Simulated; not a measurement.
Single-point calculation, with input and output: LiPb2

System: LiPb2 (3 atoms in the cell).
Method: DFT, revPBE, plane waves, PAW, no spin polarisation.

The structure was made by a generator, so it may or may not be a known phase. Figures and captions count atoms from 1; the log counts them from 0 in places.

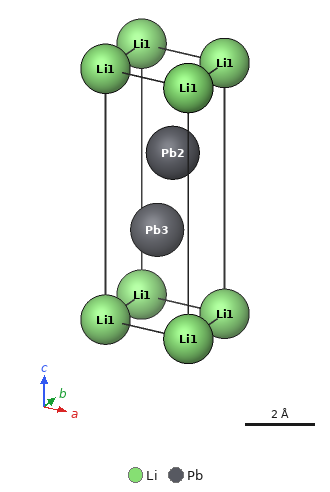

**Figure 1.** The structure as given in the input (spheres-only view of the cell of the calculation, seen slightly off an axis; atoms are numbered from 1 in the order of the input).

## Results in brief

```tsv
quantity	value
outcome	converged
space group (tolerance 0.01 Å)	P-3m1 (164)
electrons treated	31
free energy	−24040.1026 eV
Fermi energy	8.350 eV
gap on the k-point mesh	none (metallic)
pressure	0.96 GPa
largest force (length of the vector)	0.027 eV/Å
hardware	1 thread of Intel Xeon @ 2.50GHz (Skylake/Cascade Lake), 96 GiB of memory available, shared host
wall time	37 s
peak memory	0.94 GiB
```

Settings chosen away from the usual ones: hamiltonian.xc set to revpbe (from r2scan); basis.ecutwfc set to 800 eV (from 500). Spin–orbit coupling is left out, which matters for Pb.

## Input
```yaml
crystal:
  lattice:
    - [3.555832298, 2.89e-08, 0.0]
    - [-1.777916174, 3.0794410873, 0.0]
    - [0.0, 0.0, 7.4831756]
  atoms:
    - { symbol: Li, position: [0.0, 0.0, 0.0] }
    - { symbol: Pb, position: [0.6666666667, 0.3333333333, 0.683116] }
    - { symbol: Pb, position: [0.3333333333, 0.6666666667, 0.316884] }
basis:
  ecutwfc: "800 eV"
kpoints:
  mp_grid: { grid: [18, 18, 6] }
hamiltonian:
  xc: revpbe
scf:
  occupations: { method: gaussian, width: 0.1 }
output:
  forces: true
  eigenvalues: true
  stress: true
```

Run as:
```bash
dft run input.yaml --threads 1 --pin off --max-ram 3072MiB --backend cpu --events-out ev --progress --plain --runs-dir out
```

## The program's output
```
Engine: dft, x86_64-unknown-linux-gnu
Pseudopotentials: kind: paw
Pseudopotential: Li, paw, valence charge 3, recommended cutoff 420 eV (normal), Li.paw
Pseudopotential: Pb, paw, valence charge 14, recommended cutoff 420 eV (normal), Pb.paw
Functional definition: revPBE
  parameter kappa = 1.245
  parameter beta = 0.06672455060314922
  exchange = pbe_x(kappa = kappa, mu = beta*pi^2/3)
  correlation = pbe_c(beta = beta)
Crystal: 3 atoms, lattice volume = 81.941 Å³
Basis set: ecut = 800 eV, 4205 PW (Γ), exchange–correlation on 72×72×144 points (8 copies of the dense FFT grid, shifted against one another)
Bands: 20, of which v1, the nominal top of the filled ones, is band 16 counted from 1 (15 counted from 0)
Symmetry: 12 space group operations
Space group: P-3m1 (ITA 164), of the structure as read, at distance tolerance 4.3e-5 Å
k-points: 202 of 1944
Non-local potential: Li, projectors of the file, l = 0: 3, l = 1: 2, l = 2: 1
Non-local potential: Pb, projectors of the file, l = 0: 2, l = 1: 2, l = 2: 2, l = 3: 2
PAW form: soft (Blöchl's): semilocal exchange-correlation on the pseudo side does not see the compensation charge
PAW frozen core: Pb, regenerated for the run's functional, and the local potential with it (the file was generated under x = pbe(κ = 0.804, μ = 0.2195149727645171), c = pbe(β = 0.06672455060314922))
PAW one-centre angular grid: Li, 110 points (default); XC on 64 Gauss nodes
PAW one-centre angular grid: Pb, 590 points (default); XC on 64 Gauss nodes
Initial density: superposition of atomic densities (neutral atoms: chi_scale 0, normalization atom), corrected by the library's trained network
Initial wavefunctions: pseudopotential atomic-orbital guess
Functional: x = revpbe(κ = 1.245, μ = 0.2195149727645171), c = pbe(β = 0.06672455060314922)
SCF iter   1: F=—  HF=-24040.108070 eV  |F-HF|=—  |Δ(HF+E_count)|=         —  Δρ=2.17e-3  dr2=1.08e-2  ethr=1.77e-3  ⟨swp⟩=6.4  Hψ=20145  notcnv=0
preconditioner: auto → Kerker (q_TF=auto, 2.320 Å⁻¹)  [metal: Δε(μ)=0.010 eV  Ē_g=16.114 eV  σ=0.100 eV  W_gap=0.05  n_scr=22 (ndim 8)  ℏωp=22.1 eV  f_vac=0.000  D(μ)=1.16/eV (n_scr^D=2)]
SCF iter   2: F=—  HF=-24040.104230 eV  |F-HF|=—  |Δ(HF+E_count)|=   3.84e-3  Δρ=1.35e-3  dr2=6.87e-3  ethr=3.48e-5  ⟨swp⟩=2.1  Hψ=8062  notcnv=0
SCF iter   3: F=—  HF=-24040.102915 eV  |F-HF|=—  |Δ(HF+E_count)|=   1.32e-3  Δρ=5.03e-4  dr2=1.23e-3  ethr=2.22e-5  ⟨swp⟩=1.8  Hψ=4221  notcnv=0
SCF iter   4: F=—  HF=-24040.102634 eV  |F-HF|=—  |Δ(HF+E_count)|=   2.81e-4  Δρ=1.59e-4  dr2=4.68e-5  ethr=3.97e-6  ⟨swp⟩=1.9  Hψ=4328  notcnv=0
SCF iter   5: F=—  HF=-24040.102639 eV  |F-HF|=—  |Δ(HF+E_count)|=   4.71e-6  Δρ=4.80e-5  dr2=3.97e-6  ethr=1.51e-7  ⟨swp⟩=2.0  Hψ=4406  notcnv=0
SCF iter   6: F=—  HF=-24040.102639 eV  |F-HF|=—  |Δ(HF+E_count)|=   2.63e-7  Δρ=1.30e-5  dr2=1.82e-7  ethr=1.28e-8  ⟨swp⟩=2.0  Hψ=4440  notcnv=0
SCF iter   7: F=-24040.102639 eV  HF=-24040.102639 eV  |F-HF|=1.42e-9  |Δ(HF+E_count)|=   6.78e-9  Δρ=2.49e-6  dr2=6.41e-9  ethr=3.23e-10  ⟨swp⟩=7.7  Hψ=19788  notcnv=0
SCF 1 converged in 7 iterations: F = -24040.102639 eV  dr2 = 6.41e-9
  greatest PAW one-centre occupation: 0.999 electrons in one spin orbital (limit 2), on the Li atom at site 0 (counted from 0), in its partial waves of l = 0
SCF converged after 7 iterations
Free energy (F): -24040.102639 eV
Harris-Foulkes:  -24040.102639 eV  (|F-HF|=1.42e-9)
Internal energy: -24040.096585 eV  (E = F + TS)
E sigma→0 (E₀):  -24040.099612 eV
Entropy (-TS):   -0.006055 eV (-2.018 meV/atom)
Fermi energy:    8.350175 eV
--- Per-component energies (eV) ---
  E_band       = -215.216557
  E_kinetic    = 599.193762
  E_local      = -2629.885651  (includes V_loc(G=0)·N_el)
  E_nonlocal   = 665.319295
  E_hartree    = 1055.676567
  E_xc         = -451.876953
  E_vxc        = -277.248431  (∫ρ·V_xc dr)
  E_paw        = -20855.300808  (= ΣΔE_a)
  E_vpaw       = -683.948885  (= ΣTr[D̂ρ^β])
  E_aug_tail   = -0.000023  (compensation charges beyond the density's cutoff)
  E_ewald      = -2423.333449
  E_core_change = 0.110676  (= ΣΔE_core)
  E_smearing   = -0.006055  (= −TS)
  E_closure    = -0.000000  (closes the sum)
  Σ components = -24040.102639   (vs F -24040.102639, Δ=0.00e0)
--- Forces (eV/Å), atoms counted from 1 ---
  atom   1  Li    -0.00000000     0.00000000     0.00000000
  atom   2  Pb     0.00000000    -0.00000000     0.02738006
  atom   3  Pb    -0.00000000     0.00000000    -0.02738006
  max |Σ_I F_I| component: 6.94e-18 eV/Å
--- Stress (GPa, compression-positive) ---
        0.968945       0.000000      -0.000000
        0.000000       0.968945      -0.000000
       -0.000000      -0.000000       0.953990
  P = ⅓ Tr σ = 0.9640 GPa (9.640 kbar)
--- Band table (eV; the first three rows and the last of 202) ---
  k-point 0: bands = ["-38.7005", "-8.6544", "-8.6437", "-8.6437", "-8.6410", "-8.6410", "-8.6221", "-8.5218", "-8.5218", "-8.4289", "-8.4289", "-2.6928", "-0.6965", "4.5022", "10.2708", "12.1443", "13.9384", "13.9384", "14.8981", "14.8981"]
  k-point 1: bands = ["-38.7005", "-8.6552", "-8.6438", "-8.6438", "-8.6410", "-8.6410", "-8.6211", "-8.5216", "-8.5216", "-8.4289", "-8.4289", "-2.6769", "-0.7493", "4.7202", "9.3470", "13.2144", "13.9417", "13.9417", "14.9084", "14.9084"]
  k-point 2: bands = ["-38.7005", "-8.6566", "-8.6440", "-8.6440", "-8.6410", "-8.6410", "-8.6194", "-8.5212", "-8.5212", "-8.4291", "-8.4291", "-2.6433", "-0.8533", "5.2855", "8.0818", "13.9483", "13.9483", "14.9220", "14.9300", "14.9300"]
  k-point 201: bands = ["-38.6984", "-8.6739", "-8.6355", "-8.6355", "-8.5518", "-8.5370", "-8.5370", "-8.5159", "-8.4659", "-8.4263", "-8.4263", "1.2493", "1.2493", "6.0863", "6.3936", "6.3936", "7.6345", "10.7302", "10.7302", "12.3892"]
```

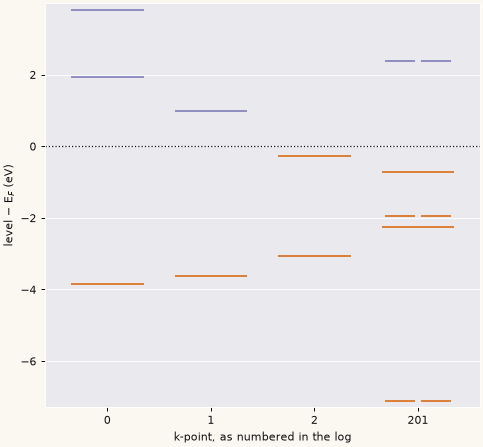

**Figure 2.** Kohn–Sham levels near the Fermi level (dotted) at the few k-points that the log prints; levels within 0.02 eV of each other stand side by side. The system is metallic on the full mesh.
